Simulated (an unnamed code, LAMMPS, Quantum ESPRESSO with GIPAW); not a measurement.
# P8Al4Ca3O29: predicting 31P parameters site by site

The model is an aluminophosphate glass of 44 atoms, P8Al4Ca3O29, relaxed by DFT.

```xyz
44
Lattice="8.8948 -0.0331 0.6650 -0.0331 7.9826 0.4713 0.6650 0.4713 8.9283" Properties=species:S:1:pos:R:3 pbc="T T T"
P     1.8911    7.4627    5.3619
P     2.1484    4.9474    6.9567
P     2.3402    2.7535    3.3654
P     5.7605    7.2824    0.8824
P     6.2296    1.7836    7.1084
P     6.5926    5.8586    4.5159
P     6.7495    3.2425    3.0078
P     1.7561    1.6267    0.7523
Al   -0.3308    7.1388    1.6634
Al    8.4978    1.4181    4.8420
Al    0.2320    4.4457    0.6132
Al    3.1403    1.8929    6.4520
Ca    4.8926    0.8443    3.5096
Ca    5.6780    5.1266    7.8071
Ca    3.4100    6.0778    2.4341
O     0.4587    7.9364    5.0152
O     0.6504    0.6553    1.2023
O     7.5005    1.7311    6.2465
O     2.7136    1.7599    2.0635
O     4.9563    1.6925    6.2070
O     3.2093    2.1471    4.4757
O     5.2247    6.1766    3.9413
O     6.9933    4.2889    4.2162
O     6.2317    0.3606    7.8552
O     6.1998    2.9563    8.0402
O     1.2428    3.0387    0.6079
O     2.4131    0.2481    6.1455
O     6.6847    5.9717    6.0192
O     4.9651    0.0953    1.3963
O     5.3071    3.0248    2.6918
O     0.8002    5.8689    1.3960
O     7.2859    7.3217    1.1009
O     0.8471    2.5828    3.6995
O     5.1947    5.8597    0.7708
O     3.4494    5.3968    7.5837
O     0.8642    5.1662    7.7886
O     3.1545    1.6522    8.4152
O     1.8060    5.8804    5.6695
O     2.6368    4.1572    2.9872
O     2.2400    3.4793    6.4718
O     7.5745    3.7764    1.8304
O     2.8250    7.5213    4.1652
O     7.2872    1.8544    3.5695
O     7.6554    6.7705    3.8230
```

Atoms are numbered through the whole cell, in this order.

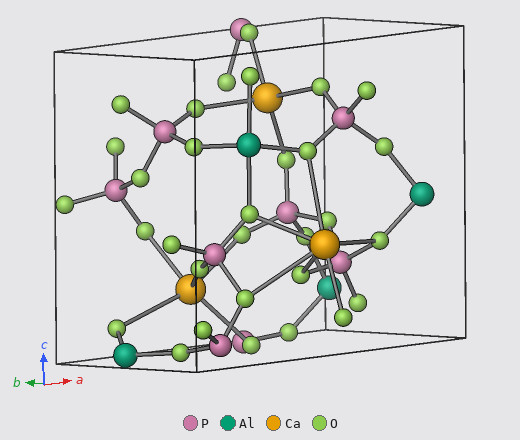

The relaxed model (phosphorus pink, aluminium teal, calcium orange, oxygen green). Some periodic images of atoms are drawn too.

| atom | surroundings | further | mean bond (Å) | bridge angle (°) |
| --- | --- | --- | --- | --- |
| P1 | Q3 | next 2 Al, 1 P | 1.558 | 137 |
| P2 | Q3 | next 2 Al, 1 P | 1.558 | 134 |
| P3 | Q3 | next 2 Al, 1 P | 1.559 | 135 |
| P4 | Q2 | next 1 Al, 1 P | 1.551 | 141 |
| P5 | Q3 | next 2 Al, 1 P | 1.551 | 144 |
| P6 | Q2 | next 1 Al, 1 P | 1.559 | 141 |
| P7 | Q3 | next 2 Al, 1 P | 1.559 | 139 |
| P8 | Q4 | next 3 Al, 1 P | 1.552 | 146 |

Estimate the calculated NMR parameters of the sites listed (PBE; shieldings by GIPAW, field gradients by a separate PAW run).

Reference lines, from the same functional and files: 31P: δ = (280.8 − σ) / 1.327, zero at 85 % H3PO4, fitted to 6 measured sites in AlPO4, BPO4, CaHPO4·2H2O, GaPO4, Li3PO4 and NH4H2PO4, with a scatter of 0.93 ppm (standard error over the points kept). Those crystals were relaxed in atoms and cell by the unnamed code on the PAW set used for this model (soft_1). The σ that goes into the line is σ_iso plus the shape term of a spherical sample, 7.4 ppm here. No line is used for 43Ca: fewer than four measured compounds were at hand. Of the shifts, some of 31P (fitted from -29.55 to 10.8 ppm) lie beyond the fitted range, where the error can exceed the scatter.

σ_iso holds no macroscopic shape term. These nuclei have spin ½ and no quadrupolar coupling.

| atom | σ_iso (ppm) | span (ppm) | δ_iso (ppm) |
| --- | --- | --- | --- |
| P1 | 298.3 | 119.2 | -18.8 |
| P2 | 299.4 | 146.5 | -19.6 |
| P3 | 309.5 | 187.6 | -27.2 |
| P4 | 298.2 | 128.4 | -18.7 |
| P5 | 309.4 | 167.5 | -27.2 |
| P6 | 303.7 | 180.9 | -22.9 |
| P7 | 302.8 | 192.0 | -22.2 |
| P8 | 315.6 | 127.9 | -31.8 |

The mean 31P shift doesn't fall clearly at every step from Q2 to Q4 here (-2.2 and -8.8 ppm per bridge), as the usual order would have it; the classes hold few atoms. A cell this small, quenched at 100 K/ps, samples local units but gives no reliable shares of them. The response used a single k-point, (¼, ¼, ¼). In tests on three oxide cells of about 25 atoms that left errors of 1 to 3.5 ppm on Si and Al, under 1 ppm on B, Li and H and 5 to 12 ppm on O (r.m.s., against a shifted 2×2×2 mesh); other nuclei were not tested. Spans missed by up to 10 ppm on Si and Al and by tens of ppm on O, so none are given for anions. The reference line of 31P has a scatter of 0.93 ppm.

Wall times in the study that this comes from, which may hold more runs than are used here (PBE, Ca3Al4P8O29, 44 atoms), on shared hosts:

| program | run | k-mesh | cutoff | hardware | wall time |
| --- | --- | --- | --- | --- | --- |
| unnamed code | SCF and fields at the nuclei | 2×2×2 | 420 eV | 8 threads of Intel Xeon at 2.60GHz (Ice Lake) | 11 s |

Each time is that of one step. Some steps read the files of earlier runs, which need not all be listed here.

[Logs are printed without paths, hosts, clocks, repeated set-up lines and the standing remarks that a program may print on its own settings, such as how far it seeks lower states.]

[Hosts, paths, dates, database ids (printed as entryN), source tags and the programs' standing remarks are cut or masked in the printed files.]

[Where a shifted k mesh is named, it is that of the shielding runs; field gradients and relaxations by the unnamed code can have run on the unshifted mesh.]

[This study's Quantum ESPRESSO runs used a patched development version (8.0dev).]
